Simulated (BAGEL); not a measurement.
# CHClFNSi (SMILES FC1=N[SiH]1Cl) at HF/STO-3G (density fitting with qzvpp-jkfit)

Aim: the vertical singlet–triplet gap of CHClFNSi at HF/STO-3G (density fitting with qzvpp-jkfit), from 2 runs. 

Program for the calculation: BAGEL 1.2.2.

## Step 1: The system as given

CHClFNSi: 6 atoms, total charge 0, spin state singlet. SMILES: `FC1=N[SiH]1Cl`. Geometry: relaxed at PBE0-D4/def2-TZVP.

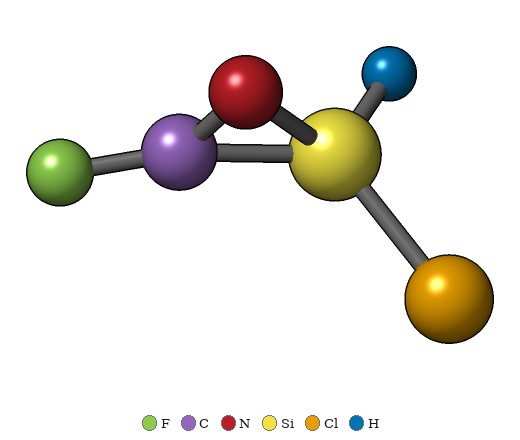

Viewed from a chosen angle; fluorine green, carbon purple, nitrogen red, silicon yellow, chlorine amber, hydrogen blue.

## Step 2: A single-point energy at HF/STO-3G (density fitting with qzvpp-jkfit)

calc.json

```json
{ "bagel" : [

{
  "title" : "molecule",
  "basis" : "sto-3g",
  "df_basis" : "qzvpp-jkfit",
  "angstrom" : true,
  "geometry" : [
    { "atom" : "F", "xyz" : [       0.158300,      -2.281300,      -0.638700 ] },
    { "atom" : "C", "xyz" : [       0.216600,      -1.043700,      -0.212100 ] },
    { "atom" : "N", "xyz" : [       1.240300,      -0.391700,       0.161000 ] },
    { "atom" : "Si", "xyz" : [      -0.233900,       0.593200,       0.234800 ] },
    { "atom" : "Cl", "xyz" : [      -0.525700,       2.070200,      -1.116500 ] },
    { "atom" : "H", "xyz" : [      -0.813600,       0.989400,       1.525400 ] }
  ]
},

{ "title" : "hf" },

{ "title" : "print", "file" : "orbitals.molden", "orbitals" : true }

]}
```

Launch:

```console
$ BAGEL_NUM_THREADS=1 BAGEL calc.json > calc.out
```

Output:

```text
* using 1 threads per process

  ===============================================================
  ===============================================================

  *** Geometry ***

  { "atom" : "F", "xyz" : [      0.299144,     -4.311032,     -1.206968 ] },
  { "atom" : "C", "xyz" : [      0.409315,     -1.972307,     -0.400811 ] },
  { "atom" : "N", "xyz" : [      2.343827,     -0.740206,      0.304246 ] },
  { "atom" : "Si", "xyz" : [     -0.442007,      1.120986,      0.443708 ] },
  { "atom" : "Cl", "xyz" : [     -0.993429,      3.912111,     -2.109879 ] },
  { "atom" : "H", "xyz" : [     -1.537481,      1.869695,      2.882588 ] },

  Number of auxiliary basis functions:      503

  Since a DF basis is specified, we compute 2- and 3-index integrals:
    o Being stored without compression. Storage requirement is 0.005 GB

  Number of basis functions:       34
  Number of electrons      :       54

    * METHOD: MOLECULE                             0.25

  *** RHF ***

  === Nuclear Repulsion ===
   257.9161446574

      * DIIS with orbital gradients will be used.

  === RHF iteration (sto-3g) ===
      0       -929.73789800          0.02183254           0.04
      1       -929.86028451          0.01338825           0.03
      2       -929.90945796          0.00176604           0.03
      3       -929.91132956          0.00065170           0.04
      4       -929.91171873          0.00020558           0.03
      5       -929.91176953          0.00006062           0.03
      6       -929.91177415          0.00002006           0.03
      7       -929.91177459          0.00000547           0.03
      8       -929.91177462          0.00000163           0.03
      9       -929.91177462          0.00000086           0.03
     10       -929.91177462          0.00000025           0.03
     11       -929.91177462          0.00000009           0.03
     12       -929.91177462          0.00000004           0.03
     13       -929.91177462          0.00000002           0.03
     14       -929.91177462          0.00000001           0.03
    * SCF iteration converged.

    * Permanent dipole moment:
           (    0.761500,     0.228407,    -0.695444) a.u.

    * METHOD: HF                                   0.65

    * METHOD: PRINT                                0.00

  ===============================================================
```

Wall time 1.1 s (1 thread of Intel Xeon Platinum 8259CL at 2.50GHz (Skylake/Cascade Lake), shared host); peak memory 0.079 GiB.

## Step 3: The triplet

hf.json

```json
{ "bagel" : [

{
  "title" : "molecule",
  "basis" : "sto-3g",
  "df_basis" : "qzvpp-jkfit",
  "angstrom" : "true",
  "geometry" : [
    { "atom" : "F", "xyz" : [       0.158300,      -2.281300,      -0.638700 ] },
    { "atom" : "C", "xyz" : [       0.216600,      -1.043700,      -0.212100 ] },
    { "atom" : "N", "xyz" : [       1.240300,      -0.391700,       0.161000 ] },
    { "atom" : "Si", "xyz" : [      -0.233900,       0.593200,       0.234800 ] },
    { "atom" : "Cl", "xyz" : [      -0.525700,       2.070200,      -1.116500 ] },
    { "atom" : "H", "xyz" : [      -0.813600,       0.989400,       1.525400 ] }
  ]
},

{ "title" : "uhf", "nopen" : 2 },

{ "title" : "print", "file" : "orbitals.molden", "orbitals" : "true" }

]}
```

Launch:

```console
$ BAGEL_NUM_THREADS=1 BAGEL hf.json > hf.out
```

Output:

```text
* using 1 threads per process

  ===============================================================
  ===============================================================

  *** Geometry ***

  { "atom" : "F", "xyz" : [      0.299144,     -4.311032,     -1.206968 ] },
  { "atom" : "C", "xyz" : [      0.409315,     -1.972307,     -0.400811 ] },
  { "atom" : "N", "xyz" : [      2.343827,     -0.740206,      0.304246 ] },
  { "atom" : "Si", "xyz" : [     -0.442007,      1.120986,      0.443708 ] },
  { "atom" : "Cl", "xyz" : [     -0.993429,      3.912111,     -2.109879 ] },
  { "atom" : "H", "xyz" : [     -1.537481,      1.869695,      2.882588 ] },

  Number of auxiliary basis functions:      503

  Since a DF basis is specified, we compute 2- and 3-index integrals:
    o Being stored without compression. Storage requirement is 0.005 GB

  Number of basis functions:       34
  Number of electrons      :       54

    * METHOD: MOLECULE                             0.36

  *** Open-shell HF ***

  === Nuclear Repulsion ===
   257.9161446574

      * DIIS with orbital gradients will be used.

  === UHF iteration (sto-3g) ===
      0       -929.58766904          0.03586076           0.09
      1       -929.72901510          0.01762357           0.10
      2       -929.76037069          0.00830222           0.10
      3       -929.77033927          0.00249136           0.07
      4       -929.77490787          0.00114377           0.07
      5       -929.77604506          0.00052984           0.07
      6       -929.77637557          0.00023421           0.07
      7       -929.77645319          0.00015627           0.07
      8       -929.77650963          0.00008267           0.07
      9       -929.77652261          0.00006326           0.07
     10       -929.77653053          0.00005112           0.07
     11       -929.77653521          0.00004183           0.07
     12       -929.77653813          0.00003361           0.07
     13       -929.77654093          0.00002267           0.07
     14       -929.77654225          0.00001095           0.07
     15       -929.77654254          0.00000488           0.07
     16       -929.77654258          0.00000281           0.08
     17       -929.77654259          0.00000174           0.08
     18       -929.77654260          0.00000092           0.07
     19       -929.77654260          0.00000057           0.07
     20       -929.77654260          0.00000045           0.07
     21       -929.77654260          0.00000036           0.07
     22       -929.77654260          0.00000030           0.07
     23       -929.77654260          0.00000027           0.07
     24       -929.77654260          0.00000023           0.07
     25       -929.77654260          0.00000015           0.07
     26       -929.77654260          0.00000006           0.07
     27       -929.77654260          0.00000003           0.07
     28       -929.77654260          0.00000002           0.07
     29       -929.77654260          0.00000001           0.06
     30       -929.77654260          0.00000001           0.07
    * SCF iteration converged.

    * S^2 (UHF) is 2.0200

    * Permanent dipole moment:
           (    0.496649,    -0.194567,    -0.850533) a.u.

    * METHOD: UHF                                  2.47

    * METHOD: PRINT                                0.00

  ===============================================================
```

Wall time 3.3 s (1 thread of Intel Xeon Platinum 8259CL at 2.50GHz (Skylake/Cascade Lake), shared host); peak memory 0.079 GiB.

## Step 4: Results

Level: HF/STO-3G (density fitting with qzvpp-jkfit).

| quantity | value |
| --- | --- |
| singlet: total energy | -929.91177 Eh |
| singlet: dipole moment | 2.68 D |
| singlet: HOMO energy | -7.92 eV |
| singlet: LUMO energy | 7.42 eV |
| singlet: HOMO–LUMO gap | 15.34 eV |
| triplet: total energy | -929.77654 Eh |
| triplet: dipole moment | 2.55 D |
| triplet: ⟨S²⟩ | 2.020 |
| vertical energy of the triplet above the singlet | 3.680 eV |

At this shape the triplet lies 3.68 eV (85 kcal/mol) above the singlet. In a minimal basis such a difference can be off by several eV, whatever the method.
